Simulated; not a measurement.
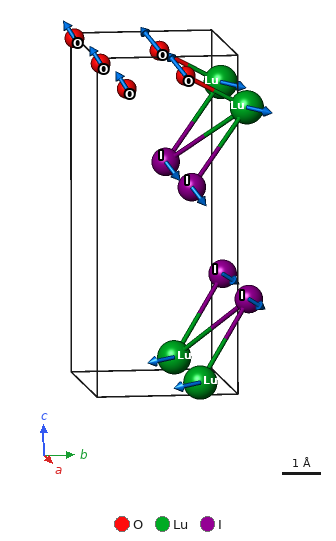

A relaxation of crystalline LuIO (built on the PbFCl type type). The starting structure is drawn; blue arrows show the displacements (the part carried along by the change of the cell is left out), 5 times their true length.

The picture is a ball-and-stick view of the cell of the calculation, repeated 2 × 1 × 1 with one cell outlined, seen slightly off an axis.

Case: shaken.

Computed with an electronic-structure code, DFT, PBEsol, plane waves, PAW. (plane-wave cutoff 420 eV; k-point mesh 4 × 4 × 2; occupations fermi dirac; smearing width 0.05 eV; no spin polarisation; cell and atoms relaxed; force threshold 0.01 eV/Å; at most 120 steps)

What did the optimiser do to the structure, and how much energy did it gain?

The largest move relative to the cell is that of an O atom, 0.19 Å along [−3 −2 1]. By element the largest moves are O 0.19 Å, Lu 0.16 Å, I 0.13 Å. The volume changes by +1.8 %, with a 3.772 → 3.829 Å (+1.5 %), b 3.827 → 3.830 Å (+0.1 %), c 9.241 → 9.254 Å (+0.1 %), α 90.5° → 90.0°, γ 88.8° → 90.0°. Among the contacts that change: Lu–O 1.963 → 2.190 Å, I–Lu 3.085 → 3.288 Å, Lu–O 1.995 → 2.190 Å, Lu–O 2.379 → 2.190 Å. Bond angles that change, for instance: Lu–O–Lu 110.7° → 103.6°, Lu–O–Lu 115.1° → 121.9°, Lu–O–Lu 97.2° → 103.6°. The space group (tolerance 0.01 Å) goes from P1 (No. 1) to P4/nmm (No. 129). After 5 accepted moves (7 points after the start) the energy has fallen by 131 meV per atom. The largest force component goes from 2.6 to 0.0097 eV/Å. The pressure goes from 4.59 to −0.02 GPa. The SCF was repeated twice at an unchanged geometry on a basis and grid sized afresh for the cell, which shifted the energy by 0.7 meV per atom at most. The run took 66 s on 2 threads of Arm Neoverse V2 (shared host), peak memory 0.46 GiB.

Limits of the set-up: layers or molecules are held without a dispersion correction, so their spacing is unreliable.
